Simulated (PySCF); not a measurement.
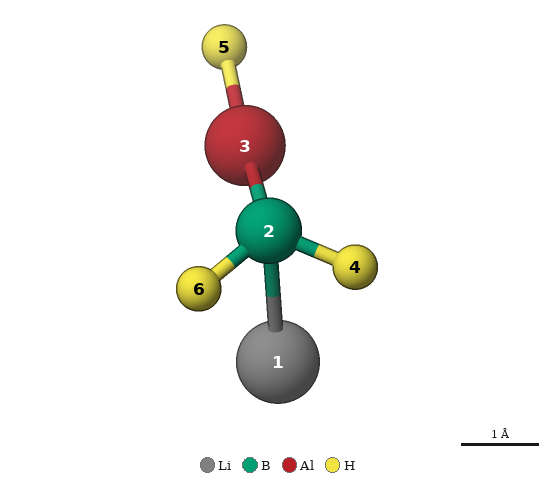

Atoms carry their numbers in the input. The geometry was computed by an optimisation with PBE-D4/def2-SVP. No frequency run is at hand to confirm it as a minimum.

Question: Which bond is the longest?

Answer: Li1–B2, 2.115 Å.

Cost: the calculation behind this (6 atoms in its input) took 82 s of wall time on 2 threads of AMD EPYC 9B45. The host was shared with other jobs.
